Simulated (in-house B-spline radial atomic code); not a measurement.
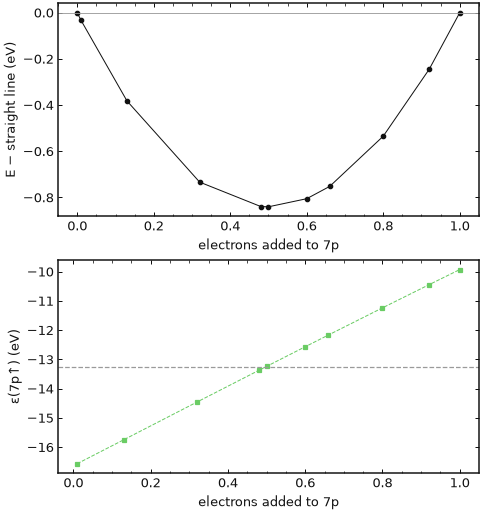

Method: scalar-relativistic (spin-free one-electron X2C) LDA (Slater, PW92), spin-polarised, spherical fractional occupations, Fermi nucleus, basis-set limit; computed with an in-house B-spline radial code. The occupation of the 7p shell is varied from Fl²⁺ ([Rn] 5f14 6d10 7s2) to Fl⁺ ([Rn] 5f14 6d10 7s2 7p1 (high spin)), with spherical fractional occupations. The plot shows the total energy less the straight line between the end points, and the eigenvalue of 7p↑ (the dashed line is minus the energy to take the whole electron out).

Describe the curve.

The curve is convex (below the straight line), with the largest deviation among the points computed, −0.84 eV, at 0.5. The end points differ by 13.3 eV, the energy to take the electron out. The eigenvalue, which is the slope of the energy (Janak's theorem), moves from −16.6 eV at 0.01 to −9.93 eV at 1; for a straight line it would stay constant, and a parabola would sag by an eighth of this change, scaled to a whole electron, 0.84 eV. Convexity is the mark of the delocalisation error, which puts fractional charges too low; for p, d and f shells the spherical spreading of the fraction adds to it.

Cost: 11 timed runs behind this needed 0.27 to 0.41 s of wall time each (median 0.27 s), on one thread (processor not recorded).
